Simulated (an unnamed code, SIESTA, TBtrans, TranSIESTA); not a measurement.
## Transport through Cu(111) with the stacking steps - + -

A study of how the conductance of Cu(111) with the stacking steps - + - changes with the level of theory. The current runs along the third cell vector; the first and last atoms are layers of the leads.

Method: PBE, numerical atomic orbitals (DZP), PseudoDojo norm-conserving files converted to PSML; other levels are named step by step, in the first sound run; inputs show where later runs differ, in SIESTA 5.4.2, TranSIESTA 5.4.2, TBtrans 5.4.2 and the unnamed code.

In doubt: a PseudoDojo file used here is known to give poor structures and forces, which bears on pressures, cells, forces and phonons.

### Step 1. Set-up

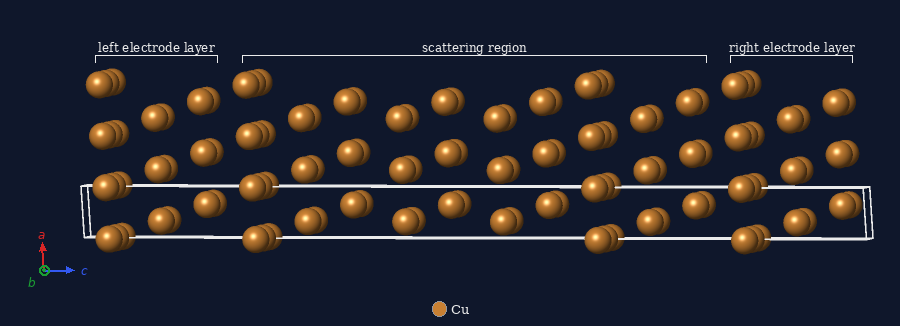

Start, viewed from the side, with the c axis across the page; copper orange. 3×2×1 cells are drawn. Some periodic images of atoms are drawn too.

The cell holds 16 atoms: 16 Cu. Cell: a = 2.574 Å, b = 2.574 Å, c = 33.625 Å, α = 90.0°, β = 90.0°, γ = 60.0°. Regions: left electrode layer, 3 atoms (3 Cu); scattering region, 10 atoms (10 Cu); right electrode layer, 3 atoms (3 Cu). The structure's axis is c.

Structure file:

```
Cu
1.0
     2.57387    0.00000    0.00000
     1.28693    2.22904    0.00000
     0.00000    0.00000   33.62488
Cu
16
Direct
  0.00000 0.00000 0.03125
  0.33333 0.33333 0.09375
  0.66667 0.66667 0.15625
  0.00000 0.00000 0.21875
  0.33333 0.33333 0.28125
  0.66667 0.66667 0.34375
  0.33333 0.33333 0.40625
  0.66667 0.66667 0.46875
  0.33333 0.33333 0.53125
  0.66667 0.66667 0.59375
  0.00000 0.00000 0.65625
  0.33333 0.33333 0.71875
  0.66667 0.66667 0.78125
  0.00000 0.00000 0.84375
  0.33333 0.33333 0.90625
  0.66667 0.66667 0.96875
```

### Step 2. The electrode

The half-infinite leads enter through self-energies, which come from the Hamiltonian of one bulk principal layer. This run also gives the lead's Fermi level, to which the junction is matched.

Input file ELEC.fdf:

```
SystemLabel ELEC
NumberOfAtoms 3
NumberOfSpecies 1
%block ChemicalSpeciesLabel
  1 29 Cu
%endblock ChemicalSpeciesLabel
LatticeConstant 1.0 Ang
%block LatticeVectors
  2.573869 0.000000 0.000000
  1.286934 2.229036 0.000000
  0.000000 0.000000 6.304665
%endblock LatticeVectors
AtomicCoordinatesFormat Ang
%block AtomicCoordinatesAndAtomicSpecies
  0.000000 0.000000 1.050777 1
  1.286934 0.743012 3.152332 1
  2.573869 1.486024 5.253887 1
%endblock AtomicCoordinatesAndAtomicSpecies
XC.Functional GGA
XC.Authors PBE
PAO.BasisSize DZP
PAO.EnergyShift 0.01 Ry
PAO.SplitNorm 0.15
Mesh.Cutoff 300 Ry
ElectronicTemperature 300 K
Spin non-polarized
MaxSCFIterations 200
SCF.MustConverge true
SCF.DM.Tolerance 0.0001
SCF.H.Tolerance 0.001 eV
SCF.Mixer.Method Pulay
SCF.Mixer.Weight 0.05
SCF.Mixer.History 10
WriteMullikenPop 1
%block kgrid.MonkhorstPack
  10 0 0 0.0
  0 10 0 0.0
  0 0 16 0.0
%endblock kgrid.MonkhorstPack
Diag.ParallelOverK true
TS.HS.Save true
TS.DE.Save true
```

Command:

```
$ OMP_NUM_THREADS=1 mpirun -n 4 siesta ELEC.fdf > dzp.lead.out
```

The log of the run:

```text
[set-up: chosen lines alone; mixer, timer, moment and ruler lines and repeats of a warning are left out throughout]
                           *  WELCOME TO SIESTA  *
reinit: Reading from file ELEC.fdf
reinit: System Label: ELEC
Semicore shell(s) with  8 electrons included in the valence for Cu
%block PAO.Basis                 # Define Basis set
# WARNING: This information might be incomplete!
Cu                    5                    # Species label, number of l-shells
 n=3   0   1                         # n, l, Nzeta
   2.152
   1.000
 n=4   0   2                         # n, l, Nzeta
   6.292      4.520
   1.000      1.000
 n=3   1   1                         # n, l, Nzeta
   2.384
   1.000
 n=4   1   1                         # n, l, Nzeta
   6.292
   1.000
 n=3   2   2                         # n, l, Nzeta
   4.057      2.474
   1.000      1.000
%endblock PAO.Basis
siesta: System type = bulk
initatomlists: Number of atoms, orbitals, and projectors:      3    57    54
redata: Spin configuration                          = none
redata: Mesh Cutoff                                 =   300.0000 Ry
redata: Max. number of SCF Iter                     =      200
Total number of electrons:    57.000000
siesta: k-grid: Number of k-points = 860
Attempting to read DM from file... Failed...
InitMesh: MESH = 24 x 24 x 72 = 41472
InitMesh: Mesh cutoff (required, used) =   300.000   320.398 Ry
[...]
iscf     Eharris(eV)        E_KS(eV)     FreeEng(eV)     dDmax    Ef(eV) dHmax(eV)
   scf:    1   -15344.131937   -15433.377579   -15433.385290  1.852031  3.752233 26.736284
   scf:    2   -15457.492676   -15445.823510   -15445.830769  0.358534  2.918923 22.424273
   scf:    3   -15483.107431   -15474.978180   -15474.980257  1.241837 -0.849146  0.224823
   scf:    4   -15474.995008   -15474.990156   -15474.992374  0.023111 -0.817094  0.262112
   scf:    5   -15474.980132   -15474.987189   -15474.989606  0.070566 -0.986134  0.273293
   scf:    6   -15474.995264   -15474.992288   -15474.994626  0.016340 -0.992355  0.074581
   scf:    7   -15474.987157   -15474.990872   -15474.993134  0.008142 -1.040005  0.177979
   scf:    8   -15474.993247   -15474.992580   -15474.994893  0.005737 -1.014231  0.011071
mix: Pulay -- inversion failed, > SVD [rank/size] 4 / 7
   scf:    9   -15474.992582   -15474.992583   -15474.994900  0.000868 -1.014512  0.002954
   scf:   10   -15474.992583   -15474.992583   -15474.994900  0.000024 -1.014362  0.002208
   scf:   11   -15474.992583   -15474.992583   -15474.994900  0.000024 -1.014256  0.002043
   scf:   12   -15474.992583   -15474.992583   -15474.994900  0.000310 -1.012719  0.000623
   scf:   13   -15474.992583   -15474.992584   -15474.994899  0.000277 -1.013174  0.003967
   scf:   14   -15474.992583   -15474.992583   -15474.994900  0.000167 -1.012782  0.000613
   scf:   15   -15474.992583   -15474.992583   -15474.994900  0.000033 -1.012716  0.000002
SCF Convergence by DM+H criterion
max |DM_out - DM_in|         :     0.0000325302
max |H_out - H_in|      (eV) :     0.0000022301
SCF cycle converged after 15 iterations
[...]
siesta: E_KS(eV) =           -15474.9926
[...]
Max    0.000018    constrained
[...]
siesta: Final energy (eV):
siesta:  Band Struct. =   -2094.296910
siesta:       Kinetic =    7095.382599
siesta:       Hartree =    4651.602925
siesta:         Edftu =       0.000000
siesta:       Eso     =       0.000000
siesta:    Ext. field =       0.000000
siesta:         Exch. =   -1806.920002
siesta:         Corr. =     -95.827488
siesta:     Bulk bias =       0.000000
siesta:   Exch.-corr. =   -1902.747491
siesta:  Ion-electron =  -16525.326271
siesta:       Ion-ion =   -8793.904346
siesta:       Ekinion =       0.000000
siesta: D3 dispersion =       0.000000
siesta:         Total =  -15474.992583
siesta:         Fermi =      -1.012716
[...]
WARNING: BASIS_ENTHALPY and BASIS_HARRIS_ENTHALPY files are deprecated. They will be removed in future releases.
[...]
Mulliken Atomic Populations:
Atom #   charge [q] valence [e]  Species
     1    -0.000000   19.000000  Cu
     2     0.000000   19.000000  Cu
     3    -0.000000   19.000000  Cu
--------------------
 Total     0.000000
[...]
Job completed
Job completed
```

Run time: 12 s. Hardware: 4 MPI ranks of Arm Neoverse V2, shared host; peak memory 0.64 GiB.

This step gave:

```
free energy                                    : -15474.9949 eV
Fermi energy                                   : -1.013 eV
orbitals                                       : 57
largest coupling past the next principal layer : 0 eV
```

SIESTA lists orbital radii in bohr. The longest on the lead's atoms, 6.29 bohr, is 3.33 Å, so two such orbitals overlap up to 6.66 Å; the nearest atoms of layers two apart are 8.54 Å apart. The projectors of the pseudopotentials let the Hamiltonian reach a little farther than the overlap.

The open system couples each principal layer to its neighbours alone. The stored Hamiltonian has no element past the next layer.

### Step 3. Self-consistent junction, 0 V, case PBE, DZP

This step: PBE, numerical atomic orbitals (DZP), PseudoDojo norm-conserving files converted to PSML; open system by non-equilibrium Green functions (TranSIESTA 5.4.2).

Now the junction itself. A periodic cycle gives a start, then the density is found from Green functions with open boundaries, summed on a complex contour that starts below the deepest valence shell.

Input file DEV.fdf:

```
SystemLabel DEV
NumberOfAtoms 16
NumberOfSpecies 1
%block ChemicalSpeciesLabel
  1 29 Cu
%endblock ChemicalSpeciesLabel
LatticeConstant 1.0 Ang
%block LatticeVectors
  2.573869 0.000000 0.000000
  1.286934 2.229036 0.000000
  0.000000 0.000000 33.624880
%endblock LatticeVectors
AtomicCoordinatesFormat Ang
%block AtomicCoordinatesAndAtomicSpecies
  0.000000 0.000000 1.050777 1
  1.286934 0.743012 3.152332 1
  2.573869 1.486024 5.253887 1
  0.000000 0.000000 7.355442 1
  1.286934 0.743012 9.456997 1
  2.573869 1.486024 11.558552 1
  1.286934 0.743012 13.660107 1
  2.573869 1.486024 15.761662 1
  1.286934 0.743012 17.863217 1
  2.573869 1.486024 19.964772 1
  0.000000 0.000000 22.066327 1
  1.286934 0.743012 24.167882 1
  2.573869 1.486024 26.269437 1
  0.000000 0.000000 28.370992 1
  1.286934 0.743012 30.472547 1
  2.573869 1.486024 32.574102 1
%endblock AtomicCoordinatesAndAtomicSpecies
XC.Functional GGA
XC.Authors PBE
PAO.BasisSize DZP
PAO.EnergyShift 0.01 Ry
PAO.SplitNorm 0.15
Mesh.Cutoff 300 Ry
ElectronicTemperature 300 K
Spin non-polarized
MaxSCFIterations 200
SCF.MustConverge true
SCF.DM.Tolerance 0.002
SCF.H.Tolerance 0.03 eV
TS.SCF.DM.Tolerance 0.0001
TS.SCF.H.Tolerance 2.205e-04 Ry
SCF.Mixer.Method Pulay
SCF.Mixer.Weight 0.05
SCF.Mixer.History 10
WriteMullikenPop 1
%block kgrid.MonkhorstPack
  10 0 0 0.0
  0 10 0 0.0
  0 0 2 0.0
%endblock kgrid.MonkhorstPack
%block TS.Elecs
  Left
  Right
%endblock TS.Elecs
%block TS.Elec.Left
  HS ELEC.TSHS
  DM-init bulk
  chemical-potential Left
  semi-inf-direction -A3
  electrode-position 1
  bulk true
  Eta 0.0001 eV
  Out-of-core true
  tbt.Out-of-core false
%endblock TS.Elec.Left
%block TS.Elec.Right
  HS ELEC.TSHS
  DM-init bulk
  chemical-potential Right
  semi-inf-direction +A3
  electrode-position end -1
  bulk true
  Eta 0.0001 eV
  Out-of-core true
  tbt.Out-of-core false
%endblock TS.Elec.Right
%block TS.ChemPots
  Left
  Right
%endblock TS.ChemPots
%block TS.ChemPot.Left
  mu V/2
  contour.eq
    begin
      C-Left
      T-Left
    end
%endblock TS.ChemPot.Left
%block TS.Contour.C-Left
  part circle
  from -130.0 eV + V/2 to -10 kT + V/2
  points 40
  method g-legendre
%endblock TS.Contour.C-Left
%block TS.Contour.T-Left
  part tail
  from prev to inf
  points 10
  method g-fermi
%endblock TS.Contour.T-Left
%block TS.ChemPot.Right
  mu -V/2
  contour.eq
    begin
      C-Right
      T-Right
    end
%endblock TS.ChemPot.Right
%block TS.Contour.C-Right
  part circle
  from -130.0 eV - V/2 to -10 kT - V/2
  points 40
  method g-legendre
%endblock TS.Contour.C-Right
%block TS.Contour.T-Right
  part tail
  from prev to inf
  points 10
  method g-fermi
%endblock TS.Contour.T-Right
TS.Elecs.Neglect.Principal true
TS.Contours.Eq.Pole 2.5 eV
%block TS.Contours.nEq
  neq
%endblock TS.Contours.nEq
%block TS.Contour.nEq.neq
  part line
  from -|V|/2 - 5 kT to |V|/2 + 5 kT
  delta 0.02 eV
  method mid-rule
%endblock TS.Contour.nEq.neq
Diag.ParallelOverK true
SaveElectrostaticPotential true
DM.UseSaveDM true
SolutionMethod transiesta
TS.Voltage 0 eV
TS.SCF.dQ.Converge false
TS.Contours.nEq.Eta 0.005 eV
```

Command:

```
$ OMP_NUM_THREADS=1 mpirun -n 4 siesta DEV.fdf > dzp.scf0.out
```

The log of the run:

```text
[set-up: chosen lines alone; mixer, timer, moment and ruler lines and repeats of a warning are left out throughout]
                           *  WELCOME TO SIESTA  *
reinit: Reading from file DEV.fdf
reinit: System Label: DEV
Semicore shell(s) with  8 electrons included in the valence for Cu
# WARNING: This information might be incomplete!
siesta: System type = bulk
initatomlists: Number of atoms, orbitals, and projectors:     16   304   288
redata: Spin configuration                          = none
redata: Mesh Cutoff                                 =   300.0000 Ry
redata: Max. number of SCF Iter                     =      200
Total number of electrons:   304.000000
siesta: k-grid: Number of k-points = 116
Electrode: Left has very few k-points in the semi-infinite direction, at least 20 is recommended.
ts: Voltage                                         =    0.0000 Volts
ts: Electronic temperature                          =  300.000000 K
ts: Solution method                                 =    BTD
ts:           >> Electrodes <<
ts: >> Left
ts:   Semi-infinite direction for electrode         = negative wrt. E3
ts:   Chemical shift                                =    0.000000 eV
ts:   Electronic temperature                        =  300.000000 K
ts:   Bulk H, S in electrode region                 =    T
ts: >> Right
ts:   Semi-infinite direction for electrode         = positive wrt. E3
ts:   Chemical shift                                =    0.000000 eV
ts:   Electronic temperature                        =  300.000000 K
ts:   Bulk H, S in electrode region                 =    T
ts:            >> Residual contour <<
ts:    Number of poles                              =   16
ts:          >> Equilibrium contour <<
 Left principal cell is perfect!
 Right principal cell is perfect!
Attempting to read DM, EDM from TSDE file... Failed...
Attempting to read DM from file... Failed...
transiesta: Initialization run using siesta
InitMesh: MESH = 24 x 24 x 360 = 207360
InitMesh: Mesh cutoff (required, used) =   300.000   316.800 Ry
[...]
iscf     Eharris(eV)        E_KS(eV)     FreeEng(eV)     dDmax    Ef(eV) dHmax(eV)
   scf:    1   -81833.210555   -82310.626825   -82310.661125  1.973601  3.738132 31.854029
   scf:    2   -81611.186763   -82111.402698   -82111.437024  0.386893  3.066838352.383480
   scf:    3   -81847.943586   -81985.785780   -81985.827328  0.057153  3.201634421.993914
   scf:    4   -82236.941214   -82134.575291   -82134.602405  0.194653  3.426175318.153213
   scf:    5   -82451.288541   -82477.756673   -82477.771456  1.186115 -1.677179 47.154298
   scf:    6   -82529.191346   -82508.547522   -82508.560484  0.172760 -2.301935 47.492795
   scf:    7   -82514.509856   -82511.598208   -82511.610861  0.011525 -2.348569 46.059159
   scf:    8   -82518.507356   -82515.187521   -82515.200061  0.005288 -2.341431 47.745697
   scf:    9   -82521.588038   -82518.472790   -82518.485446  0.003600 -2.351371 44.147820
   scf:   10   -82528.639734   -82523.861250   -82523.874596  0.008588 -2.361660 34.235306
   scf:   11   -82535.521128   -82532.966119   -82532.982968  0.021791 -2.390340  5.313234
   scf:   12   -82521.386323   -82528.616592   -82528.630881  0.023917 -2.365000 33.088660
   scf:   13   -82531.587752   -82533.076518   -82533.093630  0.036222 -2.439833  8.134430
   scf:   14   -82533.246802   -82533.229821   -82533.246755  0.006431 -2.436354  1.717700
   scf:   15   -82533.135448   -82533.209329   -82533.226192  0.015756 -2.493243  2.585546
   scf:   16   -82532.454081   -82532.930340   -82532.947004  0.007314 -2.506525  7.984073
   scf:   17   -82532.689869   -82532.824880   -82532.841473  0.003133 -2.509994 11.216824
   scf:   18   -82533.370176   -82533.147030   -82533.163784  0.007916 -2.525095  6.462621
   scf:   19   -82533.320062   -82533.263590   -82533.280459  0.006008 -2.534354  2.549707
   scf:   20   -82533.271879   -82533.269527   -82533.286414  0.001121 -2.530147  1.927500
   scf:   21   -82533.207955   -82533.263530   -82533.280531  0.003322 -2.544412  2.304862
   scf:   22   -82533.145032   -82533.212941   -82533.229981  0.001389 -2.551080  4.783088
   scf:   23   -82533.273641   -82533.279107   -82533.296028  0.003941 -2.565340  0.272141
   scf:   24   -82533.279206   -82533.279486   -82533.296450  0.003010 -2.582160  0.278158
[... further lines left out ...]
ts-q:   189.768    56.763     0.265    56.763     0.257  0.525E-01
ts-scf:    5   -91274.388505   -91273.510114   -91273.510114  0.064541 -2.618939  1.816443
ts-q:   189.767    56.763     0.254    56.763     0.254  0.379E-01
ts-scf:    6   -91273.061475   -91273.301829   -91273.301829  0.004236 -2.618939  1.236531
ts-q:   189.765    56.763     0.249    56.763     0.248  0.257E-01
ts-scf:    7   -91272.940838   -91273.132965   -91273.132965  0.002116 -2.618939  0.846736
ts-q:   189.761    56.763     0.232    56.763     0.231 -0.129E-01
ts-scf:    8   -91271.995274   -91272.599746   -91272.599746  0.006708 -2.618939  0.338188
ts-q:   189.762    56.763     0.237    56.763     0.236 -0.196E-02
ts-scf:    9   -91272.961520   -91272.772415   -91272.772415  0.002082 -2.618939  0.069748
ts-q:   189.763    56.763     0.236    56.763     0.238  0.919E-05
ts-scf:   10   -91272.839770   -91272.804655   -91272.804655  0.000899 -2.618939  0.126649
ts-q:   189.761    56.763     0.241    56.763     0.233 -0.167E-02
ts-scf:   11   -91272.795001   -91272.802582   -91272.802582  0.001927 -2.618939  0.454944
ts-q:   189.762    56.763     0.234    56.763     0.236 -0.520E-02
ts-scf:   12   -91272.674315   -91272.742680   -91272.742680  0.002619 -2.618939  0.128602
ts-q:   189.762    56.763     0.236    56.763     0.236 -0.216E-02
ts-scf:   13   -91272.833931   -91272.785965   -91272.785965  0.000874 -2.618939  0.007341
ts-q:   189.762    56.763     0.236    56.763     0.236 -0.245E-02
ts-scf:   14   -91272.764251   -91272.775338   -91272.775338  0.000209 -2.618939  0.005789
ts-q:   189.762    56.763     0.236    56.763     0.236 -0.194E-02
ts-scf:   15   -91272.785525   -91272.780028   -91272.780028  0.000071 -2.618939  0.004725
ts-q:   189.762    56.763     0.236    56.763     0.236 -0.201E-02
ts-scf:   16   -91272.774866   -91272.777503   -91272.777503  0.000023 -2.618939  0.002462
SCF Convergence by DM+H criterion
max |DM_out - DM_in|         :     0.0000225371
max |H_out - H_in|      (eV) :     0.0024618047
     Q(TS) - Q(dev)          :    -0.0020122211
SCF cycle converged after 16 iterations
[...]
siesta: E_KS(eV) =           -82533.2409
[...]
Max    0.237995    constrained
[...]
Max    0.030899    constrained
[...]
transiesta: Charge distribution, target =    304.00000
Total charge                  [Q]  :    303.99799
Device                        [D]  :    189.76226
Left                          [E1] :    56.76342
Left                 / device [C1] :     0.23615
Right                         [E2] :    56.76342
Right                / device [C2] :     0.23616
Other                         [O]  :      0.23658
Excess charge                [dQ]  : -2.01222E-03
[...]
siesta: Final energy (eV):
siesta:  Band Struct. =  -11653.268349
siesta:       Kinetic =   37842.254586
siesta:       Hartree =   24325.319071
siesta:         Edftu =       0.000000
siesta:       Eso     =       0.000000
siesta:    Ext. field =       0.000000
siesta:         Exch. =   -9636.939720
siesta:         Corr. =    -511.086386
siesta:     Bulk bias =       0.000000
siesta:   Exch.-corr. =  -10148.026106
siesta:  Ion-electron =  -87652.479906
siesta:       Ion-ion =  -46900.308510
siesta:       Ekinion =       0.000000
siesta: D3 dispersion =       0.000000
siesta:         Total =  -82533.240864
ts:         E-dN  =       0.000000
ts:     Band Stru =   -7277.288620
ts:       Kinetic =   23654.714774
ts:      Ion-elec =  -82204.476733
ts:         Total =  -91272.777503
siesta:         Fermi =      -2.618939
siesta: Atomic forces (eV/Ang):
siesta:      1    0.000000   -0.000000   -0.002363
siesta:      2   -0.000004   -0.000001    0.000943
siesta:      3   -0.000033   -0.000020    0.215135
siesta:      4    0.000008    0.000005    0.030790
siesta:      5   -0.000003   -0.000001    0.029164
siesta:      6   -0.000097   -0.000057    0.030851
siesta:      7    0.000084    0.000050    0.006922
siesta:      8   -0.000084   -0.000049   -0.007018
siesta:      9    0.000098    0.000058   -0.030899
siesta:     10    0.000003    0.000001   -0.029201
siesta:     11   -0.000001   -0.000001   -0.008248
siesta:     12   -0.000003   -0.000001   -0.002880
siesta:     13   -0.000003   -0.000003    0.003536
siesta:     14    0.000032    0.000018   -0.237995
siesta:     15    0.000003    0.000003   -0.001047
siesta:     16    0.000000   -0.000001    0.002342
siesta: ----------------------------------------
siesta:    Tot    0.000001    0.000001    0.000031
[...]
WARNING: BASIS_ENTHALPY and BASIS_HARRIS_ENTHALPY files are deprecated. They will be removed in future releases.
[...]
Mulliken Atomic Populations:
Atom #   charge [q] valence [e]  Species
     1    -0.000000   19.000000  Cu
     2     0.000064   18.999936  Cu
     3     0.000152   18.999848  Cu
     4    -0.001173   19.001173  Cu
     5     0.004145   18.995855  Cu
     6     0.000430   18.999570  Cu
     7    -0.002742   19.002742  Cu
     8    -0.002743   19.002743  Cu
     9     0.000426   18.999574  Cu
    10     0.004122   18.995878  Cu
    11    -0.001419   19.001419  Cu
    12     0.000288   18.999712  Cu
    13     0.000252   18.999748  Cu
    14     0.000157   18.999843  Cu
    15     0.000052   18.999948  Cu
    16    -0.000000   19.000000  Cu
--------------------
 Total     0.002012
[...]
Job completed
Job completed
```

It took 3.1 min on 4 MPI ranks; peak memory 0.84 GiB.

Numbers from this step:

| Item | Value |
| --- | --- |
| orbitals | 304 |
| excess charge of the open region | -0.00201 e |

The open region is not held to a fixed charge; it ends 0.0020 electron under neutrality, which is small.

[end of part 1 of 4]

[Logs are printed without paths, hosts, clocks, repeated set-up lines and the standing remarks that a program may print on its own settings, such as how far it seeks lower states.]

[Hosts, paths, dates, database ids (printed as entryN), source tags and the programs' standing remarks are cut or masked in the printed files.]

[The hand estimate by Mott's formula is printed only where it lies within 25 % of the full integral.]
